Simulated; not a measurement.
# GeHOF: molecular dynamics (part 1 of 3)

The run: molecular dynamics of GeHOF, SMILES [OH][Ge][F]. Method and program: RKS B3LYP/def2-mTZVP.

It belongs to a series of runs on one base structure; here: dynamics from the last frame of an earlier run. Figures and captions count atoms from 1; the log counts them from 0 in places.

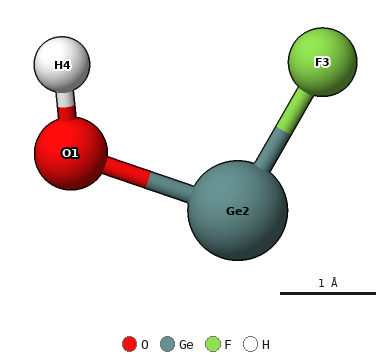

Fig. 1: The structure as given in the input (ball-and-stick view, seen at a tilt; atoms are numbered from 1 in the order of the input). Sticks mark near contacts. Bond lengths as drawn: F–Ge 1.82 Å, Ge–O 1.86 Å and H–O 0.97 Å.

Input file:
```yaml
crystal:
  periodic: [false, false, false]
  atoms:
    - { symbol: O, position_ang: [-0.892513, 0.577235, -0.426128] }
    - { symbol: Ge, position_ang: [-0.388293, -0.697732, 0.825431] }
    - { symbol: F, position_ang: [1.392723, -0.813031, 0.481333] }
    - { symbol: H, position_ang: [-0.150913, 0.983181, -0.906977] }
basis:
  gaussian: { orbitals: def2-mTZVP }
hamiltonian:
  xc: b3lyp
md:
  timestep: 0.25
  n_steps: 166
  ensemble: nve
  temperature: 300.0
  initial_velocities: maxwell_boltzmann
  seed: 115166
scf:
  lower_state_search: "off"
```

Launch command:
```bash
dft run input.yaml --threads 2 --pin off --max-ram 3072MiB --backend cpu --events-out ev --progress --plain --runs-dir out
```

The program's output:
```
Engine: dft, aarch64-unknown-linux-gnu
Functional definition: B3LYP
  parameter a0 = 0.2
  parameter ax = 0.72
  parameter ac = 0.81
  exchange = (1 - a0 - ax)*slater_x + ax*b88_x + a0*exact_x
  correlation = (1 - ac)*vwn_rpa_c + ac*lyp_c
these checks for a lower state are left out or cut short: stability, starts, cluster_reference, orbital_swaps, neighbouring_geometries, increment
723 factors; their error is unknown
mean field evaluation 1: about -61294.6674 eV, gradient 7.4e1 eV
mean field evaluation 2: about -61234.3947 eV, gradient 1.7e2 eV
mean field evaluation 4: about -61302.7216 eV, gradient 1.9e1 eV
mean field evaluation 8: about -61303.2270 eV, gradient 3.3e-2 eV
mean field evaluation 16: about -61303.3990 eV, gradient 9.2e-6 eV
mean field -61303.39898076 eV, -2252.8583596067 hartree, gradient 4.7e-7 eV, S^2 0.000000; 0 other end points of the search recorded, 0 dependent functions left out
the calculation of the forces begins
reference -61303.39915550 eV, -2252.8583660281 hartree; 25, 25 occupied and 57, 57 virtual orbitals, 723 factors
md step     0: t =     0.00 fs  T =   300.0 K  F+E_penalty+E_count = -61303.39898076 eV  E_kin = 0.077556 eV  conserved = -61303.32142476 eV  (16 SCF iters)
these checks for a lower state are left out or cut short: stability, starts, cluster_reference, orbital_swaps, neighbouring_geometries, increment
723 factors; their error is unknown
mean field -61303.39605375 eV, -2252.8582520409 hartree, gradient 2.6e-6 eV, S^2 0.000000; 0 other end points of the search recorded, 0 dependent functions left out
the calculation of the forces begins
reference -61303.39622866 eV, -2252.8582584688 hartree; 25, 25 occupied and 57, 57 virtual orbitals, 723 factors
md step     1: t =     0.25 fs  T =   288.7 K  F+E_penalty+E_count = -61303.39605375 eV  E_kin = 0.074645 eV  conserved = -61303.32140905 eV  (22 SCF iters)
[... from here on the SCF iterations and repeated set-up lines of each step are left out, up to the last step ...]
md step     2: t =     0.50 fs  T =   270.9 K  F+E_penalty+E_count = -61303.39142038 eV  E_kin = 0.070038 eV  conserved = -61303.32138197 eV  (22 SCF iters)
md step     3: t =     0.75 fs  T =   248.1 K  F+E_penalty+E_count = -61303.38549229 eV  E_kin = 0.064145 eV  conserved = -61303.32134767 eV  (22 SCF iters)
md step     4: t =     1.00 fs  T =   222.4 K  F+E_penalty+E_count = -61303.37880128 eV  E_kin = 0.057491 eV  conserved = -61303.32131030 eV  (22 SCF iters)
md step     5: t =     1.25 fs  T =   196.0 K  F+E_penalty+E_count = -61303.37193315 eV  E_kin = 0.050659 eV  conserved = -61303.32127384 eV  (22 SCF iters)
md step     6: t =     1.50 fs  T =   171.1 K  F+E_penalty+E_count = -61303.36546545 eV  E_kin = 0.044224 eV  conserved = -61303.32124128 eV  (22 SCF iters)
md step     7: t =     1.75 fs  T =   149.7 K  F+E_penalty+E_count = -61303.35991548 eV  E_kin = 0.038700 eV  conserved = -61303.32121526 eV  (22 SCF iters)
md step     8: t =     2.00 fs  T =   133.5 K  F+E_penalty+E_count = -61303.35569806 eV  E_kin = 0.034500 eV  conserved = -61303.32119760 eV  (14 SCF iters)
md step     9: t =     2.25 fs  T =   123.4 K  F+E_penalty+E_count = -61303.35309552 eV  E_kin = 0.031906 eV  conserved = -61303.32118943 eV  (14 SCF iters)
md step    10: t =     2.50 fs  T =   120.1 K  F+E_penalty+E_count = -61303.35223851 eV  E_kin = 0.031047 eV  conserved = -61303.32119125 eV  (14 SCF iters)
md step    11: t =     2.75 fs  T =   123.4 K  F+E_penalty+E_count = -61303.35309759 eV  E_kin = 0.031895 eV  conserved = -61303.32120297 eV  (22 SCF iters)
md step    12: t =     3.00 fs  T =   132.5 K  F+E_penalty+E_count = -61303.35548495 eV  E_kin = 0.034261 eV  conserved = -61303.32122386 eV  (22 SCF iters)
md step    13: t =     3.25 fs  T =   146.3 K  F+E_penalty+E_count = -61303.35906675 eV  E_kin = 0.037814 eV  conserved = -61303.32125255 eV  (22 SCF iters)
md step    14: t =     3.50 fs  T =   162.8 K  F+E_penalty+E_count = -61303.36338642 eV  E_kin = 0.042099 eV  conserved = -61303.32128693 eV  (22 SCF iters)
md step    15: t =     3.75 fs  T =   180.2 K  F+E_penalty+E_count = -61303.36789967 eV  E_kin = 0.046576 eV  conserved = -61303.32132416 eV  (22 SCF iters)
md step    16: t =     4.00 fs  T =   196.0 K  F+E_penalty+E_count = -61303.37202130 eV  E_kin = 0.050661 eV  conserved = -61303.32136065 eV  (22 SCF iters)
md step    17: t =     4.25 fs  T =   208.1 K  F+E_penalty+E_count = -61303.37518318 eV  E_kin = 0.053791 eV  conserved = -61303.32139229 eV  (22 SCF iters)
md step    18: t =     4.50 fs  T =   214.6 K  F+E_penalty+E_count = -61303.37690007 eV  E_kin = 0.055485 eV  conserved = -61303.32141476 eV  (22 SCF iters)
md step    19: t =     4.75 fs  T =   214.4 K  F+E_penalty+E_count = -61303.37683781 eV  E_kin = 0.055414 eV  conserved = -61303.32142402 eV  (22 SCF iters)
md step    20: t =     5.00 fs  T =   206.8 K  F+E_penalty+E_count = -61303.37487484 eV  E_kin = 0.053458 eV  conserved = -61303.32141715 eV  (22 SCF iters)
md step    21: t =     5.25 fs  T =   192.4 K  F+E_penalty+E_count = -61303.37114527 eV  E_kin = 0.049752 eV  conserved = -61303.32139323 eV  (22 SCF iters)
md step    22: t =     5.50 fs  T =   172.9 K  F+E_penalty+E_count = -61303.36605046 eV  E_kin = 0.044696 eV  conserved = -61303.32135399 eV  (22 SCF iters)
md step    23: t =     5.75 fs  T =   150.6 K  F+E_penalty+E_count = -61303.36022892 eV  E_kin = 0.038925 eV  conserved = -61303.32130416 eV  (22 SCF iters)
md step    24: t =     6.00 fs  T =   128.5 K  F+E_penalty+E_count = -61303.35448002 eV  E_kin = 0.033229 eV  conserved = -61303.32125107 eV  (22 SCF iters)
md step    25: t =     6.25 fs  T =   110.0 K  F+E_penalty+E_count = -61303.34964776 eV  E_kin = 0.028444 eV  conserved = -61303.32120364 eV  (22 SCF iters)
md step    26: t =     6.50 fs  T =    97.9 K  F+E_penalty+E_count = -61303.34648236 eV  E_kin = 0.025312 eV  conserved = -61303.32117043 eV  (22 SCF iters)
md step    27: t =     6.75 fs  T =    94.2 K  F+E_penalty+E_count = -61303.34550717 eV  E_kin = 0.024349 eV  conserved = -61303.32115772 eV  (14 SCF iters)
md step    28: t =     7.00 fs  T =    99.6 K  F+E_penalty+E_count = -61303.34692139 eV  E_kin = 0.025753 eV  conserved = -61303.32116808 eV  (14 SCF iters)
md step    29: t =     7.25 fs  T =   113.6 K  F+E_penalty+E_count = -61303.35056191 eV  E_kin = 0.029363 eV  conserved = -61303.32119940 eV  (14 SCF iters)
md step    30: t =     7.50 fs  T =   134.2 K  F+E_penalty+E_count = -61303.35593500 eV  E_kin = 0.034689 eV  conserved = -61303.32124566 eV  (22 SCF iters)
md step    31: t =     7.75 fs  T =   158.6 K  F+E_penalty+E_count = -61303.36230896 eV  E_kin = 0.041011 eV  conserved = -61303.32129838 eV  (22 SCF iters)
md step    32: t =     8.00 fs  T =   183.7 K  F+E_penalty+E_count = -61303.36884491 eV  E_kin = 0.047497 eV  conserved = -61303.32134833 eV  (22 SCF iters)
md step    33: t =     8.25 fs  T =   206.4 K  F+E_penalty+E_count = -61303.37473717 eV  E_kin = 0.053349 eV  conserved = -61303.32138854 eV  (22 SCF iters)
md step    34: t =     8.50 fs  T =   224.0 K  F+E_penalty+E_count = -61303.37933090 eV  E_kin = 0.057917 eV  conserved = -61303.32141373 eV  (22 SCF iters)
md step    35: t =     8.75 fs  T =   235.1 K  F+E_penalty+E_count = -61303.38220361 eV  E_kin = 0.060782 eV  conserved = -61303.32142188 eV  (22 SCF iters)
md step    36: t =     9.00 fs  T =   239.0 K  F+E_penalty+E_count = -61303.38319930 eV  E_kin = 0.061786 eV  conserved = -61303.32141376 eV  (22 SCF iters)
md step    37: t =     9.25 fs  T =   236.1 K  F+E_penalty+E_count = -61303.38241991 eV  E_kin = 0.061028 eV  conserved = -61303.32139207 eV  (22 SCF iters)
md step    38: t =     9.50 fs  T =   227.5 K  F+E_penalty+E_count = -61303.38018456 eV  E_kin = 0.058824 eV  conserved = -61303.32136093 eV  (22 SCF iters)
md step    39: t =     9.75 fs  T =   215.2 K  F+E_penalty+E_count = -61303.37696833 eV  E_kin = 0.055644 eV  conserved = -61303.32132462 eV  (22 SCF iters)
md step    40: t =    10.00 fs  T =   201.3 K  F+E_penalty+E_count = -61303.37333405 eV  E_kin = 0.052047 eV  conserved = -61303.32128737 eV  (22 SCF iters)
md step    41: t =    10.25 fs  T =   188.0 K  F+E_penalty+E_count = -61303.36986514 eV  E_kin = 0.048612 eV  conserved = -61303.32125284 eV  (22 SCF iters)
md step    42: t =    10.50 fs  T =   177.5 K  F+E_penalty+E_count = -61303.36710627 eV  E_kin = 0.045882 eV  conserved = -61303.32122400 eV  (22 SCF iters)
md step    43: t =    10.75 fs  T =   171.4 K  F+E_penalty+E_count = -61303.36551494 eV  E_kin = 0.044312 eV  conserved = -61303.32120303 eV  (14 SCF iters)
md step    44: t =    11.00 fs  T =   171.1 K  F+E_penalty+E_count = -61303.36542500 eV  E_kin = 0.044234 eV  conserved = -61303.32119139 eV  (15 SCF iters)
md step    45: t =    11.25 fs  T =   177.3 K  F+E_penalty+E_count = -61303.36702216 eV  E_kin = 0.045832 eV  conserved = -61303.32118988 eV  (15 SCF iters)
md step    46: t =    11.50 fs  T =   190.1 K  F+E_penalty+E_count = -61303.37033074 eV  E_kin = 0.049132 eV  conserved = -61303.32119862 eV  (15 SCF iters)
md step    47: t =    11.75 fs  T =   208.9 K  F+E_penalty+E_count = -61303.37521152 eV  E_kin = 0.053994 eV  conserved = -61303.32121714 eV  (22 SCF iters)
md step    48: t =    12.00 fs  T =   232.6 K  F+E_penalty+E_count = -61303.38137025 eV  E_kin = 0.060126 eV  conserved = -61303.32124428 eV  (22 SCF iters)
md step    49: t =    12.25 fs  T =   259.6 K  F+E_penalty+E_count = -61303.38837730 eV  E_kin = 0.067099 eV  conserved = -61303.32127803 eV  (22 SCF iters)
md step    50: t =    12.50 fs  T =   287.7 K  F+E_penalty+E_count = -61303.39569972 eV  E_kin = 0.074384 eV  conserved = -61303.32131580 eV  (22 SCF iters)
md step    51: t =    12.75 fs  T =   314.8 K  F+E_penalty+E_count = -61303.40274476 eV  E_kin = 0.081391 eV  conserved = -61303.32135417 eV  (22 SCF iters)
md step    52: t =    13.00 fs  T =   338.6 K  F+E_penalty+E_count = -61303.40891562 eV  E_kin = 0.087527 eV  conserved = -61303.32138909 eV  (22 SCF iters)
md step    53: t =    13.25 fs  T =   356.9 K  F+E_penalty+E_count = -61303.41367659 eV  E_kin = 0.092260 eV  conserved = -61303.32141620 eV  (22 SCF iters)
md step    54: t =    13.50 fs  T =   368.2 K  F+E_penalty+E_count = -61303.41662255 eV  E_kin = 0.095191 eV  conserved = -61303.32143117 eV  (22 SCF iters)
md step    55: t =    13.75 fs  T =   371.8 K  F+E_penalty+E_count = -61303.41754514 eV  E_kin = 0.096115 eV  conserved = -61303.32143051 eV  (22 SCF iters)
md step    56: t =    14.00 fs  T =   367.8 K  F+E_penalty+E_count = -61303.41648416 eV  E_kin = 0.095072 eV  conserved = -61303.32141262 eV  (22 SCF iters)
md step    57: t =    14.25 fs  T =   357.3 K  F+E_penalty+E_count = -61303.41375062 eV  E_kin = 0.092372 eV  conserved = -61303.32137832 eV  (22 SCF iters)
md step    58: t =    14.50 fs  T =   342.6 K  F+E_penalty+E_count = -61303.40991032 eV  E_kin = 0.088579 eV  conserved = -61303.32133148 eV  (22 SCF iters)
md step    59: t =    14.75 fs  T =   326.6 K  F+E_penalty+E_count = -61303.40572065 eV  E_kin = 0.084442 eV  conserved = -61303.32127882 eV  (22 SCF iters)
md step    60: t =    15.00 fs  T =   312.5 K  F+E_penalty+E_count = -61303.40202356 eV  E_kin = 0.080794 eV  conserved = -61303.32122906 eV  (22 SCF iters)
md step    61: t =    15.25 fs  T =   303.3 K  F+E_penalty+E_count = -61303.39960918 eV  E_kin = 0.078418 eV  conserved = -61303.32119121 eV  (22 SCF iters)
md step    62: t =    15.50 fs  T =   301.3 K  F+E_penalty+E_count = -61303.39907584 eV  E_kin = 0.077903 eV  conserved = -61303.32117245 eV  (22 SCF iters)
md step    63: t =    15.75 fs  T =   307.7 K  F+E_penalty+E_count = -61303.40071790 eV  E_kin = 0.079541 eV  conserved = -61303.32117680 eV  (15 SCF iters)
md step    64: t =    16.00 fs  T =   322.1 K  F+E_penalty+E_count = -61303.40446713 eV  E_kin = 0.083264 eV  conserved = -61303.32120339 eV  (22 SCF iters)
md step    65: t =    16.25 fs  T =   342.9 K  F+E_penalty+E_count = -61303.40990476 eV  E_kin = 0.088658 eV  conserved = -61303.32124712 eV  (22 SCF iters)
md step    66: t =    16.50 fs  T =   367.6 K  F+E_penalty+E_count = -61303.41633957 eV  E_kin = 0.095040 eV  conserved = -61303.32129991 eV  (22 SCF iters)
md step    67: t =    16.75 fs  T =   392.9 K  F+E_penalty+E_count = -61303.42293288 eV  E_kin = 0.101580 eV  conserved = -61303.32135264 eV  (22 SCF iters)
md step    68: t =    17.00 fs  T =   415.6 K  F+E_penalty+E_count = -61303.42884068 eV  E_kin = 0.107444 eV  conserved = -61303.32139706 eV  (22 SCF iters)
md step    69: t =    17.25 fs  T =   432.9 K  F+E_penalty+E_count = -61303.43334304 eV  E_kin = 0.111916 eV  conserved = -61303.32142730 eV  (22 SCF iters)
md step    70: t =    17.50 fs  T =   442.9 K  F+E_penalty+E_count = -61303.43593820 eV  E_kin = 0.114498 eV  conserved = -61303.32144050 eV  (22 SCF iters)
md step    71: t =    17.75 fs  T =   444.7 K  F+E_penalty+E_count = -61303.43639047 eV  E_kin = 0.114954 eV  conserved = -61303.32143668 eV  (22 SCF iters)
md step    72: t =    18.00 fs  T =   438.3 K  F+E_penalty+E_count = -61303.43473298 eV  E_kin = 0.113315 eV  conserved = -61303.32141816 eV  (22 SCF iters)
md step    73: t =    18.25 fs  T =   424.9 K  F+E_penalty+E_count = -61303.43123410 eV  E_kin = 0.109845 eV  conserved = -61303.32138870 eV  (22 SCF iters)
md step    74: t =    18.50 fs  T =   406.1 K  F+E_penalty+E_count = -61303.42634010 eV  E_kin = 0.104987 eV  conserved = -61303.32135274 eV  (22 SCF iters)
md step    75: t =    18.75 fs  T =   384.1 K  F+E_penalty+E_count = -61303.42060687 eV  E_kin = 0.099292 eV  conserved = -61303.32131463 eV  (22 SCF iters)
md step    76: t =    19.00 fs  T =   361.1 K  F+E_penalty+E_count = -61303.41463113 eV  E_kin = 0.093353 eV  conserved = -61303.32127815 eV  (22 SCF iters)
md step    77: t =    19.25 fs  T =   339.4 K  F+E_penalty+E_count = -61303.40898821 eV  E_kin = 0.087742 eV  conserved = -61303.32124654 eV  (22 SCF iters)
md step    78: t =    19.50 fs  T =   320.9 K  F+E_penalty+E_count = -61303.40418006 eV  E_kin = 0.082958 eV  conserved = -61303.32122214 eV  (22 SCF iters)
md step    79: t =    19.75 fs  T =   307.1 K  F+E_penalty+E_count = -61303.40059553 eV  E_kin = 0.079389 eV  conserved = -61303.32120667 eV  (22 SCF iters)
md step    80: t =    20.00 fs  T =   298.9 K  F+E_penalty+E_count = -61303.39848234 eV  E_kin = 0.077282 eV  conserved = -61303.32120083 eV  (15 SCF iters)
md step    81: t =    20.25 fs  T =   296.8 K  F+E_penalty+E_count = -61303.39793173 eV  E_kin = 0.076726 eV  conserved = -61303.32120533 eV  (22 SCF iters)
md step    82: t =    20.50 fs  T =   300.4 K  F+E_penalty+E_count = -61303.39887206 eV  E_kin = 0.077652 eV  conserved = -61303.32121966 eV  (22 SCF iters)
md step    83: t =    20.75 fs  T =   308.8 K  F+E_penalty+E_count = -61303.40107489 eV  E_kin = 0.079832 eV  conserved = -61303.32124287 eV  (22 SCF iters)
md step    84: t =    21.00 fs  T =   320.7 K  F+E_penalty+E_count = -61303.40417090 eV  E_kin = 0.082898 eV  conserved = -61303.32127332 eV  (22 SCF iters)
md step    85: t =    21.25 fs  T =   334.1 K  F+E_penalty+E_count = -61303.40767738 eV  E_kin = 0.086369 eV  conserved = -61303.32130865 eV  (22 SCF iters)
md step    86: t =    21.50 fs  T =   346.9 K  F+E_penalty+E_count = -61303.41103747 eV  E_kin = 0.089691 eV  conserved = -61303.32134597 eV  (22 SCF iters)
md step    87: t =    21.75 fs  T =   357.0 K  F+E_penalty+E_count = -61303.41367012 eV  E_kin = 0.092289 eV  conserved = -61303.32138108 eV  (22 SCF iters)
md step    88: t =    22.00 fs  T =   362.1 K  F+E_penalty+E_count = -61303.41503219 eV  E_kin = 0.093622 eV  conserved = -61303.32140999 eV  (22 SCF iters)
md step    89: t =    22.25 fs  T =   360.7 K  F+E_penalty+E_count = -61303.41468455 eV  E_kin = 0.093256 eV  conserved = -61303.32142834 eV  (22 SCF iters)
md step    90: t =    22.50 fs  T =   351.7 K  F+E_penalty+E_count = -61303.41235929 eV  E_kin = 0.090927 eV  conserved = -61303.32143253 eV  (22 SCF iters)
md step    91: t =    22.75 fs  T =   335.0 K  F+E_penalty+E_count = -61303.40801578 eV  E_kin = 0.086596 eV  conserved = -61303.32142018 eV  (22 SCF iters)
md step    92: t =    23.00 fs  T =   311.3 K  F+E_penalty+E_count = -61303.40187486 eV  E_kin = 0.080484 eV  conserved = -61303.32139114 eV  (22 SCF iters)
md step    93: t =    23.25 fs  T =   282.6 K  F+E_penalty+E_count = -61303.39441818 eV  E_kin = 0.073070 eV  conserved = -61303.32134803 eV  (22 SCF iters)
md step    94: t =    23.50 fs  T =   251.6 K  F+E_penalty+E_count = -61303.38634429 eV  E_kin = 0.065048 eV  conserved = -61303.32129637 eV  (22 SCF iters)
md step    95: t =    23.75 fs  T =   221.4 K  F+E_penalty+E_count = -61303.37848016 eV  E_kin = 0.057236 eV  conserved = -61303.32124407 eV  (22 SCF iters)
md step    96: t =    24.00 fs  T =   195.2 K  F+E_penalty+E_count = -61303.37165774 eV  E_kin = 0.050458 eV  conserved = -61303.32120000 eV  (22 SCF iters)
```

Run time: the B3LYP/def2-mTZVP dynamics run behind this (4 atoms in its input) took 3.5 min on 2 threads of Arm Neoverse N1, with a peak memory of 0.19 GiB. The host was shared, so the time is rough. The program was a development build.
